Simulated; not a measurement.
Cl$_{2}$GeH$_{2}$O···PH$_{3}$

```xyz
10

Ge   -0.2567    0.4482   -0.1980
O    -0.6644   -0.1603    1.4145
H    -0.1243   -0.9483    1.6383
Cl    1.8521    0.9650   -0.2934
H    -1.1407    1.6747   -0.4757
Cl   -0.5774   -1.0998   -1.6900
P     1.7261   -3.0006    1.4692
H     0.7349   -2.6742    2.4680
H     0.7867   -2.8726    0.3838
H     2.1618   -1.6329    1.3404
```

These are results of RKS PBE-D4/def2-SVP, not measurements.

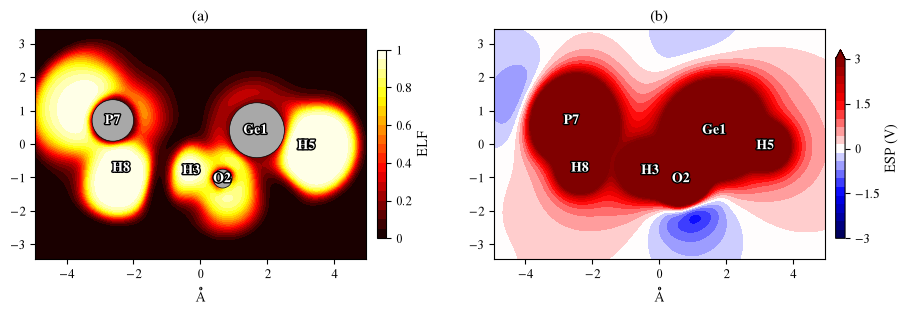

Figure 1. (a) ELF; (b) electrostatic potential on the plane of atoms O2, Ge1 and H5. Grey discs cover the atomic cores in the ELF map.

Question: Describe what can be read from this map.

Answer: The section cuts through Ge, O, H and P sites.
H3···H8 (2.10 Å): the ELF dips to about 0.05 between them; a non-bonded, intermolecular contact.
Ge–O (1.77 Å): the ELF peaks at about 0.85 in the valence shell of O, 0.6 Å from its nucleus, and is about 0.30 at the midpoint.
O–H (0.98 Å): the ELF climbs to about 1 towards the hydrogen, as it does in any bond to H; an ordinary covalent bond to hydrogen.
P–H (1.44 Å): the ELF climbs to about 1 towards the hydrogen.
Ge–H (1.54 Å): the ELF climbs to about 1 towards the hydrogen.
The ELF also peaks beside O2 and P7, away from the bonds: lone-pair regions.
Outside the dense part of the complex the potential is most negative (−1.4 V) near O2.

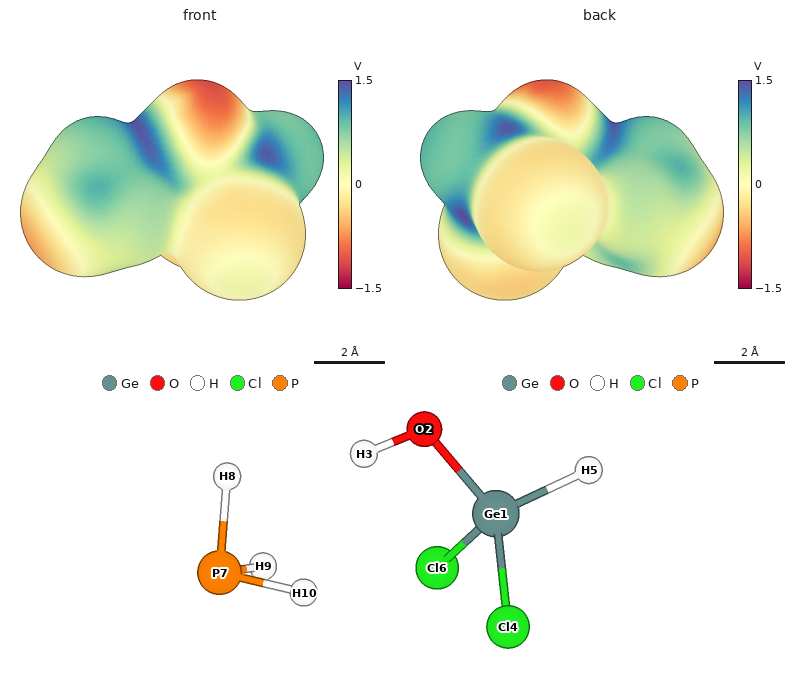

Figure 2. The electrostatic potential painted on the density surface at 0.002 e/bohr³, seen from the front and from behind; red is negative and blue positive. The bare structure is drawn below in the same view.

Question: Where is the surface potential most negative and most positive?

Answer: The most negative region (about −1.0 V, or −23 kcal/mol for a unit charge) lies over O2, the most positive (about +1.4 V, or +32 kcal/mol for a unit charge) over Ge1 and H3. O2 is a likely acceptor of a hydrogen bond.

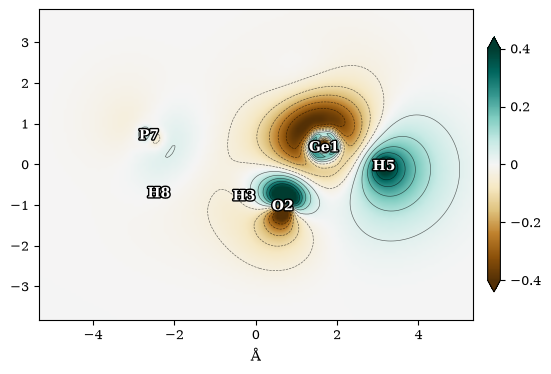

Figure 3. The LUMO on the plane of atoms O2, Ge1 and H5 (values in Å⁻³ᐟ²; the overall sign is arbitrary).

Question: What is the character of this orbital?

Answer: Its weight (Hirshfeld) is mainly on Ge1 (about 35 %), Cl4 (about 20 %), Cl6 (about 20 %), H5 (about 10 %) and O2 (about 10 %). Its energy is −1.87 eV.

Time and hardware: a run of the PBE-D4/def2-SVP relaxation behind this (10 atoms in its input) took 71 s of wall time on 4 threads of Intel Xeon Platinum 8259CL (Skylake/Cascade Lake), with a peak memory of 0.22 GiB. The command was `dft run input.yaml --threads 4 --pin off --max-ram 5120MiB --backend cpu --events-out ev --progress --plain --runs-dir out`. The host was shared, so the time is rough. The program was a development build.
